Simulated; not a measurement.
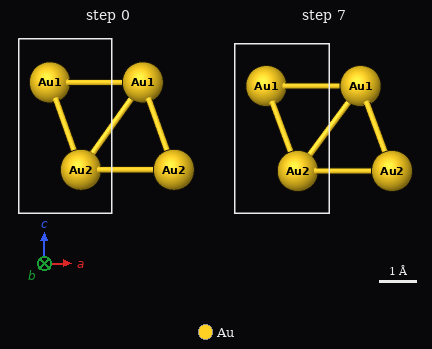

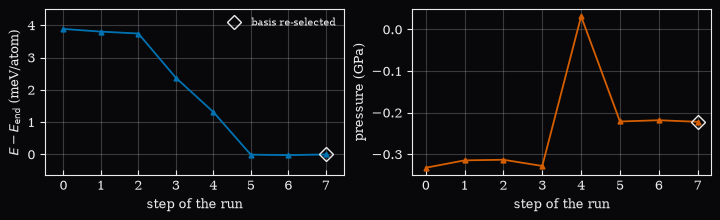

First and last geometry of a relaxation of a crystal of Au (built on the hcp type), with the history of the run. The picture is a ball-and-stick view of the cell of the calculation, repeated 2 × 1 × 1 with one cell outlined, seen along the b axis.

Case: volume 17.736 Å^3/atom.

Theory: DFT HSE06, scalar-relativistic, plane waves, PAW.

Input
```yaml
crystal:
  lattice:
    - [2.9308126882, 0.0, 0.0]
    - [-1.4654063441, 2.5381582417, 0.0]
    - [0.0, 0.0, 4.7683581781]
  atoms:
    - { symbol: Au, position: [0.3333333333, 0.6666666667, 0.75] }
    - { symbol: Au, position: [0.6666666667, 0.3333333333, 0.25] }
basis:
  ecutwfc: 420
  ecutrho_ratio: 4
kpoints:
  mp_grid: { grid: [8, 8, 4] }
hamiltonian:
  xc: hse06
scf:
  occupations: { method: gaussian, width: 0.05 }
output:
  forces: true
  stress: true
  eigenvalues: true
relax:
  f_tol: 0.01
  max_steps: 40
  cell: { stress_tol: 0.1, fix: [volume] }
```

> Read the history and describe the run.

It converged. The energy falls by 3.9 meV per atom in 6 accepted moves (7 points after the start). All forces vanish by symmetry, so only the cell relaxes. The pressure goes from −0.33 to −0.22 GPa. The SCF was repeated once at an unchanged geometry on a basis and grid sized afresh for the cell, which shifted the energy by less than 0.05 meV per atom at most. No atom moves by more than 0.005 Å relative to the cell. The drawn cell changes at constant volume: a = b 2.931 → 2.972 Å (+1.4 %), c 4.768 → 4.637 Å (−2.8 %). Near-neighbour distances that change, for instance: Au1–Au1 2.931 → 2.972 Å, Au1–Au2 2.924 → 2.884 Å. The space group stays P6_3/mmc (No. 194). The run took about 4 core-minutes on a shared host.
